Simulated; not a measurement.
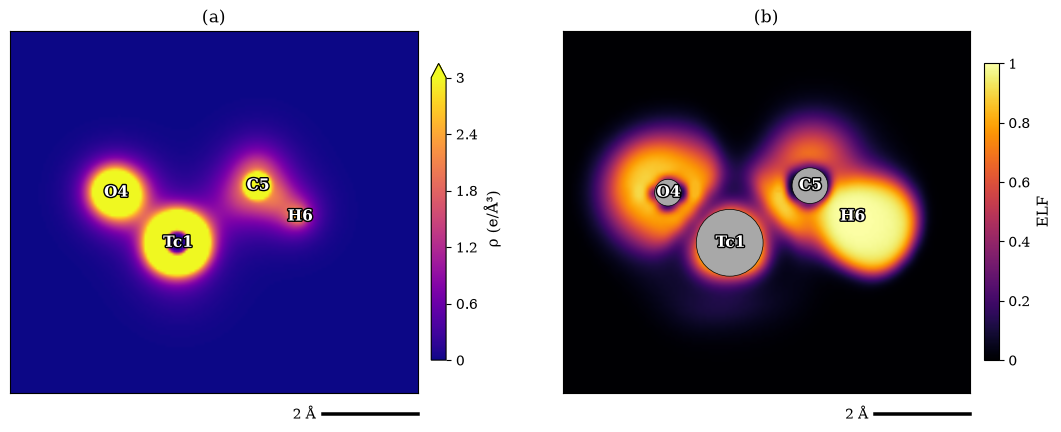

Figure. CH$_{3}$O$_{3}$Tc. (a) electron density; (b) electron localisation function on the plane of atoms Tc1, C5 and H6. Grey discs cover the atomic cores in the ELF map.

Geometry: B3LYP-D4/def2-SVP; core potentials replace the inner electrons of Tc; not at a stationary point (largest force 0.7 eV/Å).

The calculation used RKS PBE0-D4/def2-TZVP.

```xyz
8

Tc    0.4720    0.8206    0.3236
O     0.3749    0.7615    1.9972
O     2.0423    0.6892   -0.2515
O    -0.3685    2.1112   -0.3411
C    -0.5082   -0.8836   -0.3485
H    -0.0026   -1.7626    0.0776
H    -0.4561   -0.9006   -1.4469
H    -1.5537   -0.8357   -0.0104
```

Interpret the plot.

Answer. Atoms in the plane: Tc, O, C and H. Tc–O (1.68 Å): ρ is about 2 e/Å³ halfway; the ELF peaks at about 0.75 in the valence shell of O, 0.5 Å from its nucleus, and drops to about 0.40 between the two atoms. C–Tc (2.08 Å): ρ is about 0.97 e/Å³ halfway; the ELF peaks at about 0.90 in the valence shell of C, 0.7 Å from its nucleus, and is about 0.55 at the midpoint. C–H (1.10 Å): ρ is about 1.9 e/Å³ halfway; the ELF climbs to about 1 towards the hydrogen, as it does in any bond to H (an ordinary covalent bond to hydrogen).

Timing: the PBE0-D4/def2-TZVP single point behind this (8 atoms in its input) took 2.6 s on 4 threads of Arm Neoverse V2. Launch command: `dft run in.yaml --threads 4 --pin off --events-out ev --progress --plain --max-ram 3916MiB`. The host was shared, and the program was a development build.
